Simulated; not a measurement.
# The band structure of 1T-TiO₂ monolayer in an electric field

1T-TiO₂ monolayer; a = 2.922 Å in the plane. Calculated with the RPBE functional (a plane-wave cutoff of 420 eV and 18 × 18 × 1 k-points). The field stands at right angles to the layer. Each panel has its zero at its own valence-band top.

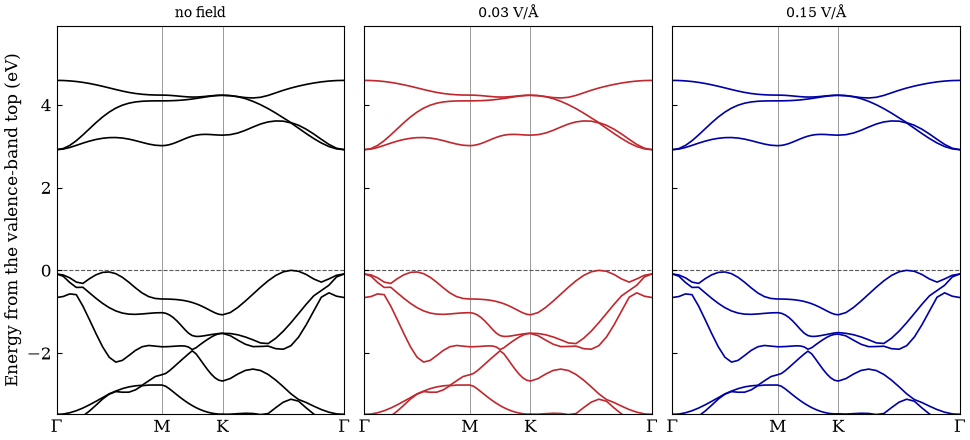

| field | gap on the path (eV) | smallest vertical gap (eV) | valence top | conduction bottom |
| --- | --- | --- | --- | --- |
| no field | 2.92 | 3.00 | between Γ and K (about 44 % of the way from Γ) | Γ |
| 0.03 V/Å | 2.92 | 3.00 | between Γ and K (about 44 % of the way from Γ) | Γ |
| 0.15 V/Å | 2.91 | 3.00 | between Γ and K (about 44 % of the way from Γ) | Γ |

The gap on this path changes by less than 0.01 eV. Gaps from RPBE tend to fall short of measured ones, often by a third or more.

Wall times of the underlying runs (RPBE-D3(BJ), TiO2, 3 atoms, k-mesh 18×18×1, cutoff 420 eV), all on 2 threads of Intel Xeon 6975P-C (Granite Rapids), shared host:

| run | runs | wall time |
| --- | --- | --- |
| SCF, bands and DOS | 1 | 15 s |
| SCF and bands | 2 | 6.9 to 7 s each |
